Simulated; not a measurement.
Lu$_{2}$NF$_{2}$: single-point calculation

The run: single-point calculation of Lu$_{2}$NF$_{2}$ (slab, 5 atoms in the cell). Method and program: DFT, PBE, dispersion d3bj, plane waves, PAW.

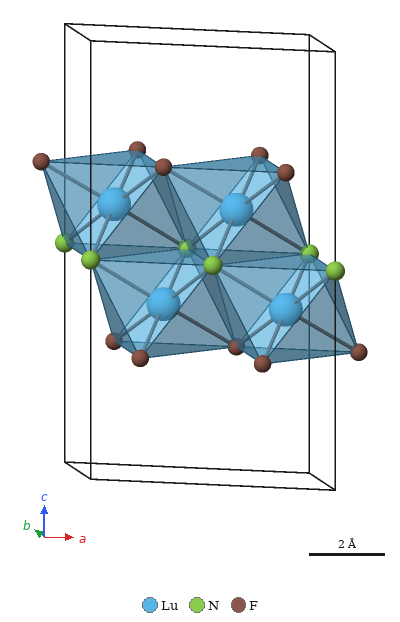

The structure (polyhedral view of the 2 × 1 repeat of the cell, with the vacuum cut short, seen slightly off an axis; polyhedra are completed across the faces of the cell). An atom can appear more than once, as a periodic image.

The input
```yaml
crystal:
  lattice:
    - [3.479633092, 0.0, 0.0]
    - [-1.739816546, 3.0134506535, 0.0]
    - [0.0, 0.0, 34.0]
  atoms:
    - { symbol: Lu, position: [0.3333333333, 0.6666666667, 0.5370538484] }
    - { symbol: Lu, position: [0.6666666667, 0.3333333333, 0.4629461516] }
    - { symbol: "N", position: [0.0, 0.0, 0.5] }
    - { symbol: F, position: [0.6666666667, 0.3333333333, 0.5728231984] }
    - { symbol: F, position: [0.3333333333, 0.6666666667, 0.4271768016] }
  periodic: [true, true, false]
basis:
  ecutwfc: 420
  ENCUT: 0.3
kpoints:
  mp_grid: { grid: [12, 12, 1] }
hamiltonian:
  xc: pbe
  dispersion: d3bj
scf:
  occupations: { method: gaussian, width: 0.1 }
  max_iter: 75
output:
  forces: true
  eigenvalues: true
  stress: true
```

Run on 4 threads of Arm Neoverse V2, 24 GiB of memory available, shared host.

Run as:
```bash
dft run input.yaml --threads 4 --pin off --max-ram 10240MiB --backend cpu --events-out ev --progress --plain --runs-dir out
```

Output
```
Error: YAML parse error: error: line 15 column 3: unknown field `ENCUT`, expected one of ecutwfc, ecutrho_ratio, smooth_cutoff_half_width, xc_grid, low_memory, fft_grid_basis, precision, gaussian, splines
  --> <input>:15:3
   |
13 | basis:
14 |   ecutwfc: 420
15 |   ENCUT: 0.3
   |   ^ unknown field `ENCUT`, expected one of ecutwfc, ecutrho_ratio, smooth_cutoff_half_width, xc_grid, low_memory, fft_grid_basis, precision, gaussian, splines
16 | kpoints:
17 |   mp_grid: { grid: [12, 12, 1] }
   |
```

What the run reported

- outcome: refused by the program

What went wrong

The input was spoiled on purpose: a keyword of another program (`basis.ENCUT`). The program refused the input: “YAML parse error: error: line 15 column 3: unknown field `ENCUT`, expected one of ecutwfc, ecutrho_ratio, smooth_cutoff_half_width, xc_grid, low_memory, fft_grid_basis, precision, gaussian, splines --> <input>:15:3 | 13 | basis: 14 | ecutwfc: 420 15 | ENCUT: 0.3 | ^ unknown field `ENCUT`, expected one of ecutwfc, …”

Timing: the run behind this (5 atoms in its input) lasted 0.02 s of wall time on 4 threads of Arm Neoverse V2. The machine was shared, and the program was a development build.
